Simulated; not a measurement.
# CdS monolayer under uniaxial strain along the armchair direction, normal to a, with the width clamped

Wanted: the shifts of the zone-centre modes of CdS monolayer with strain.

Program: an electronic-structure code. Level of theory: DFT PBE, scalar-relativistic, plane waves, PAW; PAW set soft_1. Results are calculated unless marked as measured.

## (1) Set-up

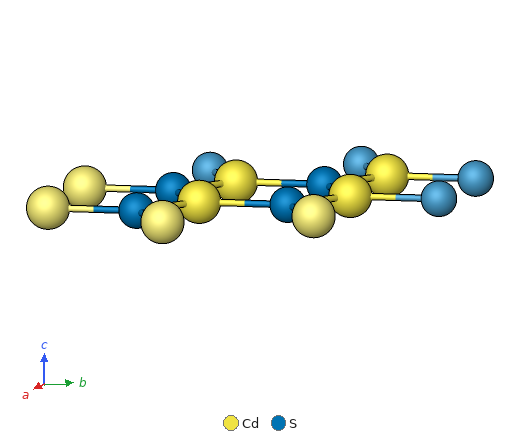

The starting structure, seen slightly off an axis (cadmium yellow, sulfur blue). 2×2×1 cells are drawn. Some periodic images of atoms are drawn too.

The cell holds 2 atoms: 1 Cd and 1 S. Its edges and angles: a = 4.240 Å, b = 4.240 Å, c = 23.800 Å, α = 90.0°, β = 90.0°, γ = 120.0°. Vacuum lies along c. The height across the vacuum is the one that the program set for its solve, not the one typed.

## (2) Bringing the structure to rest

Harmonic phonons are second derivatives at a point where the forces vanish, and they are wanted at zero stress, so atoms and cell are relaxed first. The program lengthens the typed cell of 20.0 Å along the normal to 23.8 Å, as its cut-off of the electrostatics needs, and moves no atom.

The input, input.yaml:

```yaml
crystal:
  lattice:
    - [4.24, 0.0, 0.0]
    - [-2.12, 3.67195, 0.0]
    - [0.0, 0.0, 20.0]
  atoms:
    - { symbol: Cd, position: [0.333333, 0.666667, 0.5] }
    - { symbol: S, position: [0.666667, 0.333333, 0.5] }
  periodic: [true, true, false]
kpoints:
  mp_grid: { grid: [9, 9, 1] }
hamiltonian:
  xc: pbe
  pseudopotentials: { kind: paw, paw: { folder: soft_1 } }
scf:
  occupations: { method: gaussian, width: 0.02 }
output:
  forces: true
  stress: true
  eigenvalues: true
  write_density: true
  write_potential: true
  elf: true
  volumetric_format: npy
relax:
  adjacent_minimum: "off"
  f_tol: 0.005
  max_steps: 80
  cell: { stress_2d_tol: 0.02 }
```

On the command line:

```console
$ dft run input.yaml --threads 4 --pin off --max-ram 16384MiB --backend cpu --events-out ev --progress --plain --runs-dir out
```

Numbers of over 12 decimals in the logs are rounded to 6 here.

The log of the run:

```text
Warning: crystal.periodic: the lattice vector that does not repeat stood 0.000° off the slab's normal, 20.000 Å along it as the deck builds it. The run solves the slab on a vector along the normal, 23.800 Å long, with every atom where it was (on the deck's vector they left 20.00 Å outside them, and the widest stretch free of ions among them is 0.00 Å). A fractional position that the run reports is one of the run's ce [...]
Warning: the atoms were moved onto the symmetric positions of the space group found under crystal.symmetry.tolerance 1.0e-5 (fractional; no operation is sought that the atoms, as they stand in a round, miss by more than twice it, and no atom is moved by as much as it), and the run uses the moved positions. Before a round's move an operation carried an atom to 4.24e-6 Å from where it should land, the largest such dist [...]
crystal.periodic: the lattice vector that does not repeat stood 0.000° off the slab's normal, 20.000 Å along it as the deck builds it. The run solves the slab on a vector along the normal, 23.800 Å long, with every atom where it was (on the deck's vector they left 20.00 Å outside them, and the widest stretch free of ions among them is 0.00 Å). A fractional position that the run reports is one of the run's cell, which [...]
Engine: dft, aarch64-unknown-linux-gnu
Pseudopotentials: kind: paw
Pseudopotential: Cd, paw, valence charge 20, recommended cutoff 420 eV (normal), soft_1/Cd.paw
Pseudopotential: S, paw, valence charge 6, recommended cutoff 420 eV (normal), soft_1/S.paw
Functional definition: PBE
  parameter kappa = 0.804
  parameter beta = 0.066725
  exchange = pbe_x(kappa = kappa, mu = beta*pi^2/3)
  correlation = pbe_c(beta = beta)
Crystal: 2 atoms, lattice volume = 370.544 Å³
Basis set: ecut = 420 eV, 7225 PW (Γ), exchange–correlation on 60×60×320 points (8 copies of the dense FFT grid, shifted against one another)
Bands: 17, of which v1, the nominal top of the filled ones, is band 13 counted from 1 (12 counted from 0)
Symmetry: 12 space group operations
Space group: P-6m2 (ITA 187), of the structure as read, at distance tolerance 7.2e-5 Å
k-points: 12 of 81 (time reversal used)
Non-local potential: Cd, projectors of the file, l = 0: 3, l = 1: 2, l = 2: 2, l = 3: 1
Non-local potential: S, projectors of the file, l = 0: 2, l = 1: 2, l = 2: 1
PAW form: soft (Blöchl's): semilocal exchange-correlation on the pseudo side does not see the compensation charge
PAW one-centre angular grid: Cd, 590 points (default); XC on 64 Gauss nodes
PAW one-centre angular grid: S, 110 points (default); XC on 64 Gauss nodes
Initial density: superposition of atomic densities (neutral atoms: chi_scale 0, normalization atom)
Initial wavefunctions: pseudopotential atomic-orbital guess
Functional: x = pbe(κ = 0.804, μ = 0.219515), c = pbe(β = 0.066725)
SCF iter   1: F=—  HF=-9158.190015 eV  |F-HF|=—  |Δ(HF+E_count)|=         —  Δρ=1.70e-2  dr2=2.47e0  ethr=3.10e-3  ⟨swp⟩=13.4  Hψ=1757  notcnv=0
preconditioner: auto → Resta (q_TF=auto, 1.752 Å⁻¹)  ε∞=1.5  [insulator: Δε(μ)=2.376 eV  Ē_g=11.166 eV  σ=0.020 eV  W_gap=1.00  n_scr=30 (ndim 8)  ℏωp=8.2 eV  f_vac=0.806  D(μ)=0.00/eV (n_scr^D=0)  ε∞_Penn≈1.5  vacuum switching on, ρ_ref=9.0e-3 e/Å³]
SCF iter   2: F=—  HF=-9157.437038 eV  |F-HF|=—  |Δ(HF+E_count)|=   7.53e-1  Δρ=7.33e-3  dr2=1.38e-1  ethr=3.10e-3  ⟨swp⟩=4.0  Hψ=550  notcnv=0
SCF iter   3: F=—  HF=-9157.406522 eV  |F-HF|=—  |Δ(HF+E_count)|=   3.05e-2  Δρ=2.91e-3  dr2=2.89e-2  ethr=5.30e-4  ⟨swp⟩=3.7  Hψ=589  notcnv=0
SCF iter   4: F=—  HF=-9157.404840 eV  |F-HF|=—  |Δ(HF+E_count)|=   1.68e-3  Δρ=1.39e-3  dr2=5.30e-3  ethr=1.11e-4  ⟨swp⟩=3.1  Hψ=376  notcnv=0
SCF iter   5: F=—  HF=-9157.403543 eV  |F-HF|=—  |Δ(HF+E_count)|=   1.30e-3  Δρ=2.12e-4  dr2=1.25e-4  ethr=2.04e-5  ⟨swp⟩=3.4  Hψ=573  notcnv=0
SCF iter   6: F=—  HF=-9157.403602 eV  |F-HF|=—  |Δ(HF+E_count)|=   5.97e-5  Δρ=3.07e-5  dr2=3.16e-6  ethr=4.79e-7  ⟨swp⟩=2.8  Hψ=408  notcnv=0
SCF iter   7: F=—  HF=-9157.403480 eV  |F-HF|=—  |Δ(HF+E_count)|=   1.23e-4  Δρ=3.65e-6  dr2=4.89e-8  ethr=3.85e-10  ⟨swp⟩=18.2  Hψ=2518  notcnv=0
SCF iter   8: F=-9157.403480 eV  HF=-9157.403480 eV  |F-HF|=6.91e-11  |Δ(HF+E_count)|=   3.20e-8  Δρ=8.74e-7  dr2=1.76e-9  ethr=1.88e-10  ⟨swp⟩=9.8  Hψ=1612  notcnv=0
SCF 1 converged in 8 iterations: F = -9157.403480 eV  dr2 = 1.76e-9
  greatest PAW one-centre occupation: 1.000 electrons in one spin orbital (limit 2), on the Cd atom at site 0 (counted from 0), in its partial waves of l = 0
relax step   1: F+E_penalty+E_count = -9157.40347981 eV  Δ(F+E_penalty+E_count) = +0.000e0 eV  max|allowed force component| = 1.110e-16 eV/Å  Δτ_max = 0.0000 Å  P = +0.179 N/m  Ω = 370.544 Å³  fix = [c, alpha, beta]  reactions: c +0.000 N/m  (8 SCF iters, dr2 threshold 1.00e-7 eV, accepted)
Crystal: 2 atoms, lattice volume = 371.632 Å³
Basis set: ecut = 420 eV, 7249 PW (Γ), exchange–correlation on 60×60×320 points (8 copies of the dense FFT grid, shifted against one another)
Initial density: handed on by an earlier stage of this run
Initial wavefunctions: those handed on with the density
iter 1 solved again at ethr=8.46e-8 eV; its pass at ethr=3.10e-3 eV (dr2=2.20e-5 eV) is discarded
SCF iter   1: F=—  HF=-9157.403819 eV  |F-HF|=—  |Δ(HF+E_count)|=         —  Δρ=6.33e-5  dr2=2.53e-5  ethr=8.46e-8  ⟨swp⟩=4.1  Hψ=1548  notcnv=0
preconditioner: auto → Resta (q_TF=auto, 1.751 Å⁻¹)  ε∞=1.5  [insulator: Δε(μ)=1.636 eV  Ē_g=11.375 eV  σ=0.020 eV  W_gap=1.00  n_scr=30 (ndim 8)  ℏωp=8.2 eV  f_vac=0.815  D(μ)=0.00/eV (n_scr^D=0)  ε∞_Penn≈1.5  vacuum switching on, ρ_ref=9.4e-3 e/Å³]
SCF iter   2: F=—  HF=-9157.403808 eV  |F-HF|=—  |Δ(HF+E_count)|=   1.13e-5  Δρ=2.09e-5  dr2=1.57e-6  ethr=8.46e-8  ⟨swp⟩=2.1  Hψ=313  notcnv=0
SCF iter   3: F=—  HF=-9157.403807 eV  |F-HF|=—  |Δ(HF+E_count)|=   4.34e-7  Δρ=1.01e-5  dr2=3.52e-7  ethr=6.04e-9  ⟨swp⟩=2.9  Hψ=382  notcnv=0
SCF iter   4: F=—  HF=-9157.403807 eV  |F-HF|=—  |Δ(HF+E_count)|=   4.20e-9  Δρ=4.27e-6  dr2=8.70e-8  ethr=3.07e-10  ⟨swp⟩=16.2  Hψ=1994  notcnv=0
SCF iter   5: F=-9157.403807 eV  HF=-9157.403807 eV  |F-HF|=1.21e-9  |Δ(HF+E_count)|=   1.87e-8  Δρ=9.88e-7  dr2=4.65e-9  ethr=3.07e-10  ⟨swp⟩=11.6  Hψ=1480  notcnv=0
SCF 2 converged in 5 iterations: F = -9157.403807 eV  dr2 = 4.65e-9
relax step   2: F+E_penalty+E_count = -9157.40380748 eV  Δ(F+E_penalty+E_count) = -3.277e-4 eV  max|allowed force component| = 2.591e-16 eV/Å  Δτ_max = 0.0000 Å  P = +0.069 N/m  Ω = 371.632 Å³  energy of the carried Pulay correction = -2.540e-5 eV  fix = [c, alpha, beta]  reactions: c +0.000 N/m  (5 SCF iters, dr2 threshold 7.99e-8 eV, accepted)
Crystal: 2 atoms, lattice volume = 372.320 Å³
iter 1 solved again at ethr=3.44e-8 eV; its pass at ethr=3.10e-3 eV (dr2=8.95e-6 eV) is discarded
SCF iter   1: F=—  HF=-9157.403862 eV  |F-HF|=—  |Δ(HF+E_count)|=         —  Δρ=4.01e-5  dr2=1.03e-5  ethr=3.44e-8  ⟨swp⟩=4.1  Hψ=1533  notcnv=0
preconditioner: auto → Resta (q_TF=auto, 1.751 Å⁻¹)  ε∞=1.5  [insulator: Δε(μ)=1.631 eV  Ē_g=11.368 eV  σ=0.020 eV  W_gap=1.00  n_scr=30 (ndim 8)  ℏωp=8.2 eV  f_vac=0.815  D(μ)=0.00/eV (n_scr^D=0)  ε∞_Penn≈1.5  vacuum switching on, ρ_ref=9.4e-3 e/Å³]
SCF iter   2: F=—  HF=-9157.403855 eV  |F-HF|=—  |Δ(HF+E_count)|=   7.17e-6  Δρ=1.36e-5  dr2=6.66e-7  ethr=3.44e-8  ⟨swp⟩=2.0  Hψ=312  notcnv=0
SCF iter   3: F=—  HF=-9157.403854 eV  |F-HF|=—  |Δ(HF+E_count)|=   1.64e-7  Δρ=6.59e-6  dr2=1.52e-7  ethr=2.56e-9  ⟨swp⟩=3.1  Hψ=396  notcnv=0
SCF iter   4: F=—  HF=-9157.403854 eV  |F-HF|=—  |Δ(HF+E_count)|=   6.51e-9  Δρ=2.77e-6  dr2=3.75e-8  ethr=5.85e-10  ⟨swp⟩=2.5  Hψ=313  notcnv=0
SCF iter   5: F=-9157.403854 eV  HF=-9157.403854 eV  |F-HF|=1.29e-9  |Δ(HF+E_count)|=   5.27e-9  Δρ=5.94e-7  dr2=1.79e-9  ethr=4.59e-11  ⟨swp⟩=15.1  Hψ=1783  notcnv=0
SCF 3 converged in 5 iterations: F = -9157.403854 eV  dr2 = 1.79e-9
relax step   3: F+E_penalty+E_count = -9157.40385449 eV  Δ(F+E_penalty+E_count) = -4.701e-5 eV  max|allowed force component| = 1.110e-16 eV/Å  Δτ_max = 0.0000 Å  P = +0.001 N/m  Ω = 372.320 Å³  energy of the carried Pulay correction = -4.143e-5 eV  fix = [c, alpha, beta]  reactions: c +0.000 N/m  (5 SCF iters, dr2 threshold 1.19e-8 eV, accepted)
Initial wavefunctions: pseudopotential atomic-orbital guess (no wavefunctions were taken with the density)
iter 1 solved again at ethr=7.56e-7 eV; its pass at ethr=3.10e-3 eV (dr2=1.96e-4 eV) is discarded
SCF iter   1: F=—  HF=-9157.403713 eV  |F-HF|=—  |Δ(HF+E_count)|=         —  Δρ=1.75e-5  dr2=3.06e-8  ethr=7.56e-7  ⟨swp⟩=5.5  Hψ=2597  notcnv=0
eigensolver tolerance schedule: the retry pair's looser diagonalisation over-reported the residual by 6427.02 of it (diagonalisation noise at an unbounded share of the residual, at the tolerance the schedule requests for it); recorded, not acted on — ethr = c·dr2/N_el stays at c = 1.0e-1
preconditioner: auto → Resta (q_TF=auto, 1.751 Å⁻¹)  ε∞=1.5  [insulator: Δε(μ)=1.632 eV  Ē_g=11.353 eV  σ=0.020 eV  W_gap=1.00  n_scr=30 (ndim 8)  ℏωp=8.2 eV  f_vac=0.815  D(μ)=0.00/eV (n_scr^D=0)  ε∞_Penn≈1.5  vacuum switching on, ρ_ref=9.3e-3 e/Å³]
SCF iter   2: F=—  HF=-9157.403782 eV  |F-HF|=—  |Δ(HF+E_count)|=   6.90e-5  Δρ=8.74e-6  dr2=8.78e-9  ethr=1.18e-10  ⟨swp⟩=4.8  Hψ=661  notcnv=0
SCF iter   3: F=—  HF=-9157.403885 eV  |F-HF|=—  |Δ(HF+E_count)|=   1.03e-4  Δρ=1.62e-6  dr2=2.82e-9  ethr=3.38e-11  ⟨swp⟩=4.1  Hψ=495  notcnv=0
SCF iter   4: F=—  HF=-9157.403893 eV  |F-HF|=—  |Δ(HF+E_count)|=   7.48e-6  Δρ=4.42e-7  dr2=2.17e-10  ethr=1.08e-11  ⟨swp⟩=2.5  Hψ=293  notcnv=0
SCF iter   5: F=—  HF=-9157.403894 eV  |F-HF|=—  |Δ(HF+E_count)|=   1.28e-6  Δρ=1.46e-7  dr2=6.35e-11  ethr=1.00e-12  ⟨swp⟩=3.0  Hψ=409  notcnv=0
SCF iter   6: F=—  HF=-9157.403894 eV  |F-HF|=—  |Δ(HF+E_count)|=   1.04e-8  Δρ=3.69e-8  dr2=4.57e-12  ethr=1.00e-12  ⟨swp⟩=2.7  Hψ=356  notcnv=0
iter 7 met the thresholds in force, and the SCF goes on: an eigenvalue changes by 1.69 meV, over its tolerance of 1.00 meV (output.eigenvalues, Limitations)
SCF iter   7: F=-9157.403894 eV  HF=-9157.403894 eV  |F-HF|=1.62e-9  |Δ(HF+E_count)|=   3.08e-9  Δρ=9.47e-9  dr2=2.72e-13  ethr=1.00e-12  ⟨swp⟩=12.9  Hψ=1245  notcnv=0
SCF iter   8: F=-9157.403894 eV  HF=-9157.403894 eV  |F-HF|=2.66e-10  |Δ(HF+E_count)|=   1.34e-9  Δρ=9.63e-10  dr2=2.29e-15  ethr=1.00e-12  ⟨swp⟩=5.1  Hψ=933  notcnv=0
SCF 4 converged in 8 iterations: F = -9157.403894 eV  dr2 = 2.29e-15
relax step   4: F+E_penalty+E_count = -9157.40389411 eV  Δ(F+E_penalty+E_count) = -3.962e-5 eV  max|allowed force component| = 1.110e-16 eV/Å  Δτ_max = 0.0000 Å  P = +0.001 N/m  Ω = 372.320 Å³  fix = [c, alpha, beta]  reactions: c +0.000 N/m  stress off target by 8.26e-4 N/m on what of the cell is left free  SCF on the basis re-selected at this cell (its energy is not comparable with the rows above)  (8 SCF iters)
basis re-selected at this cell: Δ(F+E_penalty+E_count) = -3.962e-5 eV, ΔP = -0.000 N/m vs the last step (what re-selecting the basis moved, of the pressure what is left beyond the Pulay correction that the steps carried, after the strain that the cell walked since its last selection, with what the two solves' SCF thresholds leave and, on support functions, any second-order correction that the steps lacked; it is no m [...]
SCF converged after 8 iterations
an eigenvalue changed by more than its tolerance at an iteration that met the thresholds in force, so the SCF went on 1 time: the last check found none over its tolerance
Free energy (F): -9157.403894 eV
Harris-Foulkes:  -9157.403894 eV  (|F-HF|=2.66e-10)
Internal energy: -9157.403894 eV  (E = F + TS)
E sigma→0 (E₀):  -9157.403894 eV
Fermi energy:    -4.958651 eV
--- Per-component energies (eV) ---
  E_band       = -830.447866
  E_kinetic    = 545.093781
  E_local      = -24907.603596  (includes V_loc(G=0)·N_el)
  E_nonlocal   = 154.117462
  E_hartree    = 12111.022735
  E_xc         = -244.863366
  E_vxc        = -277.836979  (∫ρ·V_xc dr)
  E_paw        = -4707.409608  (= ΣΔE_a)
  E_vpaw       = -566.264349  (= ΣTr[D̂ρ^β])
  E_aug_tail   = 0.000342  (compensation charges beyond the density's cutoff)
  E_ewald      = 7892.238355
  E_smearing   = -0.000000  (= −TS)
  E_closure    = -0.000000  (closes the sum)
  Σ components = -9157.403894   (vs F -9157.403894, Δ=0.00e0)
--- Forces (eV/Å), atoms counted from 1 ---
  atom   1  Cd     0.00000000    -0.00000000     0.00000000
  atom   2  S      0.00000000     0.00000000     0.00000000
  max |Σ_I F_I| component: 7.40e-17 eV/Å
--- 2D stress c σ (N/m, compression-positive) ---
        0.000826       0.000000       0.000000
        0.000000       0.000826       0.000000
        0.000000       0.000000       0.000000
  P = ½ c Tr σ = 0.0008 N/m
--- Band table (eV; the first three rows and the last of 12) ---
  k-point 0: bands = [... 9 lower, -12.6910, -6.9604, -5.7749, -5.7749, -4.1426, -0.6294 (-0.6311°), -0.3987, 0.5293]
  k-point 1: bands = [... 9 lower, -12.6787, -6.8649, -6.5040, -5.9549, -3.4803, -0.6002 (-0.6011°), -0.2568, 0.6066]
  k-point 2: bands = [... 9 lower, -12.6444, -7.6470, -6.6079, -6.3720, -2.5938, -0.6200 (-0.6201°), 0.0567, 0.8422]
  k-point 11: bands = [... 9 lower, -12.3495, -9.1965, -8.1934, -5.8707, -1.0107, -0.4090, 1.5681, 2.0285]
  ° read free of the cell's end (the report's vacuum.weakly_bound_levels)
--- Relaxed structure (3 steps of the walk, 3 accepted, 1 SCFs on fresh bases) ---
  F+E_penalty+E_count = -9157.40389411 eV   max|allowed force component| = 1.110e-16 eV/Å   (the final SCF, on the basis selected at the relaxed cell)
  cell:  # Å, volume = 372.3197 Å³
    - [4.250150, 0.0, 0.0]
    - [-2.125075, 3.680738, 0.0]
    - [0.0, 0.0, 23.8]
  atoms:
    - { symbol: Cd, position: [0.333333, 0.666667, 0.420168] }
    - { symbol: S, position: [0.666667, 0.333333, 0.420168] }
```

Run time: 11 s. Hardware: 4 threads of Arm Neoverse V1, shared host; peak memory 0.61 GiB.

The steps of the relaxation:

| step | energy less that of the first step (eV) | largest force component (eV/Å) | volume (Å³) |
| --- | --- | --- | --- |
| 1 | 0.0000 | 0.0000 | 370.54 |
| 2 | -0.0003 | 0.0000 | 371.63 |
| 3 | -0.0004 | 0.0000 | 372.32 |
| 4* | -0.0004 | 0.0000 | 372.32 |

Relaxation steps marked * repeat the geometry before them on a plane-wave basis chosen anew for their cell, so energy and pressure can jump there.

Forces are held to the 12 operations that the run works with; a distortion that breaks them can't arise in this run.

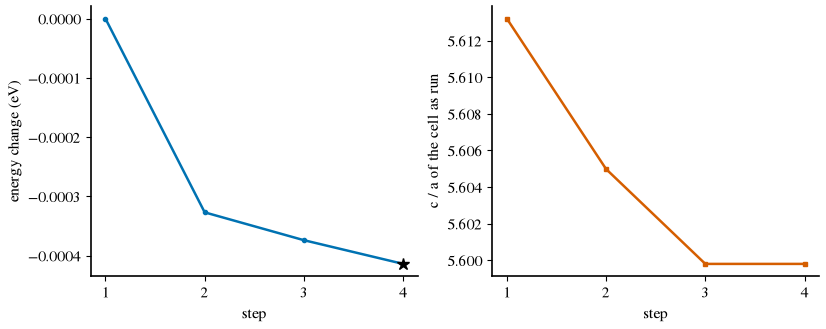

Energy and cell shape along the relaxation. Stars mark steps on a basis chosen anew.

| cell as run | before | after | change |
| --- | --- | --- | --- |
| a (Å) | 4.240 | 4.250 | +0.2 % |
| b (Å) | 4.240 | 4.250 | +0.2 % |

The relaxed structure:

```xyz
2
Lattice="4.2501 0.0000 0.0000 -2.1251 3.6807 0.0000 0.0000 0.0000 23.8000" Properties=species:S:1:pos:R:3
Cd    0.0000    2.4538   10.0000
S     2.1251    1.2269   10.0000
```

This step gave:

```
gap on the k-mesh : 1.632 eV
area per atom     : 7.822 Å²
```

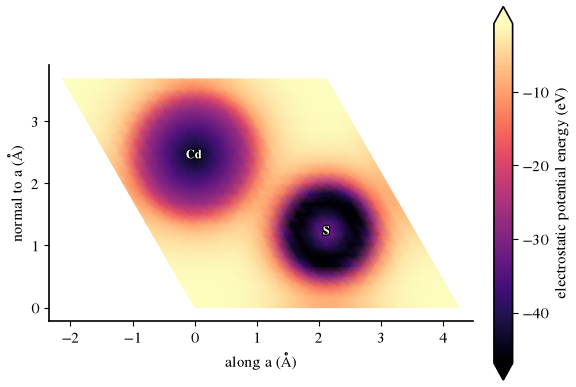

Electrostatic potential energy in the ab plane at fractional z = 0.420, with atoms of Cd and S within 0.2 Å of it. With pseudopotentials it is smooth inside the atoms' cores, unlike the true potential.

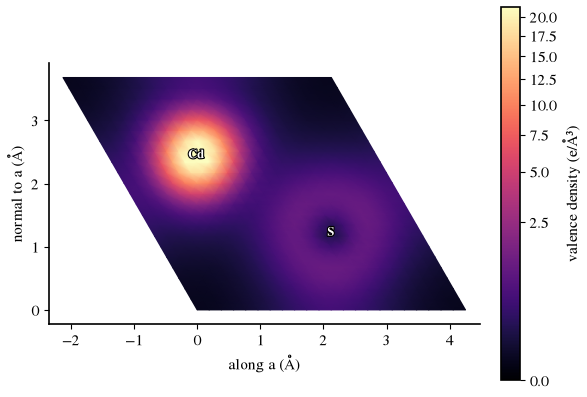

Valence density in the ab plane at fractional z = 0.420, with atoms of Cd and S within 0.2 Å of it. It is the smooth field of the valence electrons, not physical close to the nuclei. The colour scale is stretched toward low values.

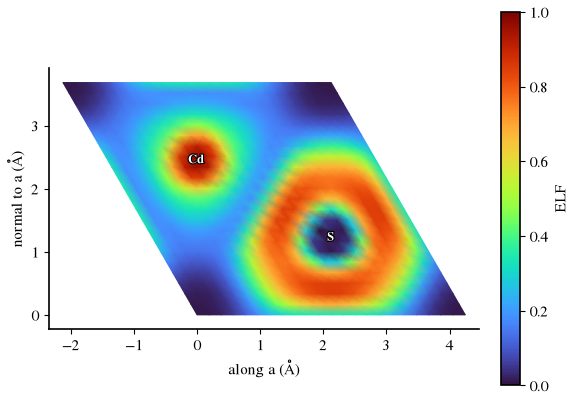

ELF in the ab plane at fractional z = 0.420, with atoms of Cd and S within 0.2 Å of it. It is the smooth field of the valence electrons, not physical close to the nuclei.

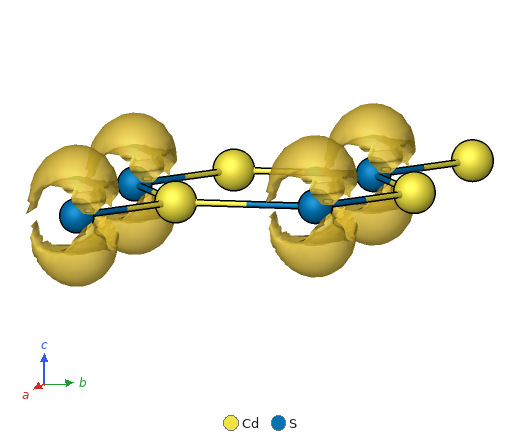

Surface of ELF = 0.85. 2×2×1 cells are drawn.

[end of part 1 of 3]

[Logs are printed without paths, hosts, clocks, repeated set-up lines and the standing remarks that a program may print on its own settings, such as how far it seeks lower states.]

[Hosts, paths, dates, database ids (printed as entryN), source tags and the programs' standing remarks are cut or masked in the printed files.]
